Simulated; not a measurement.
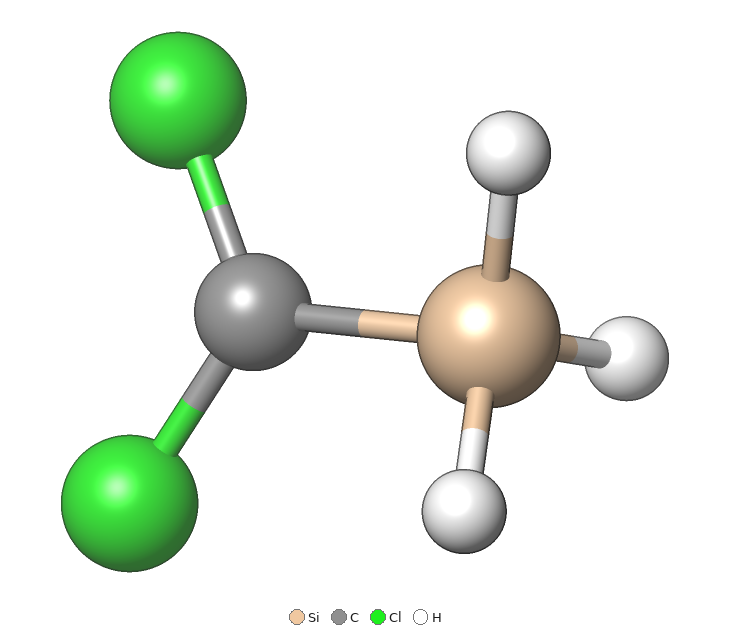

Simulated data, not a measurement (program: the program).

The picture shows a molecular structure as a ball-and-stick model.

Charge +1, singlet.

Describe the molecule.

Formula CH₃Cl₂Si⁺. The point group is Cs. Coordination: 1 Si tetrahedral; 1 C trigonal planar.

Timing: a run of the calculation behind this (7 atoms in its input) took 12 s of wall time on 2 threads of Arm Neoverse V2. The host was shared, and the program was a development build.
